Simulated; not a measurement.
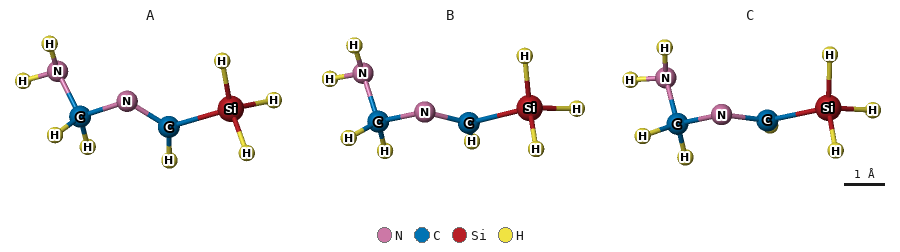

3 geometries from one relaxation of C₂H₈N₂Si, in shuffled order. A ball-and-stick model, seen at a tilt.

The run was meant to prepare an end point of a later path (hydrogen shift) calculation, from a guessed geometry; whether the relaxed structure still is that end point isn't judged here.

The calculation used RKS PBE0-D4/def2-SVP. (no spin polarisation; force threshold 0.02 eV/Å; at most 50 steps)

Put them in the order of the run, from the start to the converged end.

Answer. C, B, A. They are steps 0, 6, 26, at +0.560 eV, +0.051 eV relative to the last. The atom that moves furthest after the best rigid fit is an H atom (1.00 Å). Largest moves by element: H 1.00 Å, N 0.48 Å, C 0.22 Å, Si 0.09 Å. Near-neighbour distances that change, for instance: H–N 1.091 → 1.019 Å, C–N 1.332 → 1.269 Å, H–Si 1.546 → 1.489 Å, C–H 1.067 → 1.116 Å. Bond angles that change, for instance: C–N–C 112.2° → 119.2°, C–N–H 102.7° → 109.4°, C–Si–H 115.0° → 110.0°. Among other motions, groups turn about C–Si by about 50°, C–N by about 45°. Over 22 accepted moves (26 points after the start) the energy falls by 0.560 eV. Largest force component: 3.2 eV/Å at the start, 0.0091 eV/Å at the end. The line search rejected the trial steps at points 7, 10, 15, 17 of the run, counted from 0. The forces were under the threshold at step 18 (counted from 0), but the run went on from there.

Time and hardware: the PBE0-D4/def2-SVP relaxation behind this (13 atoms in its input) took 50 s (wall time) on 2 threads of Intel Xeon Platinum 8488C (Sapphire Rapids), with a peak memory of 0.27 GiB. The command was `dft run input.yaml --threads 2 --pin off --max-ram 3072MiB --backend cpu --events-out ev --progress --plain --runs-dir out`. The host was shared, so the time is rough. The program was a development build.
